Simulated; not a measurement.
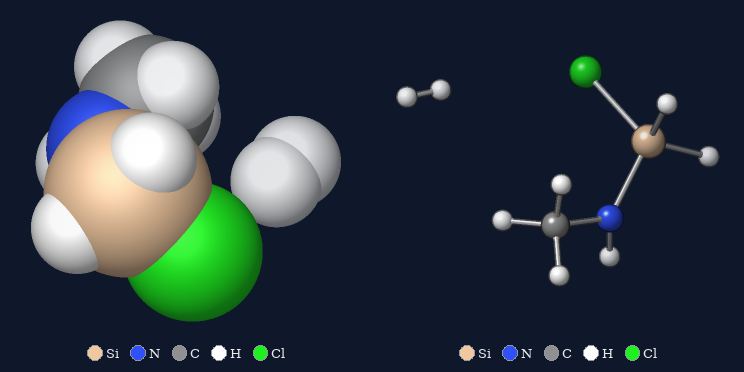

Both panels show the same species.

Computed geometry: PBE0-D4/def2-TZVP optimisation.

> Count the atoms of each element.

CH8ClNSi, 12 atoms: 1 carbon, 8 hydrogen, 1 chlorine, 1 nitrogen and 1 silicon. Judged by distances it falls into 2 fragments: CH6ClNSi, H2.

> Which point group does it belong to?

C1.

> How many bonds of each kind are drawn?

3 C–H, 2 Si–H, 1 N–Si, 1 C–N, 1 N–H, 1 H–H, 1 Cl–Si. Sticks follow a distance rule.

Run time: the PBE0-D4/def2-TZVP run behind this (12 atoms in its input) took 1.7 min of wall time on 4 threads (processor not recorded). The program was a development build.
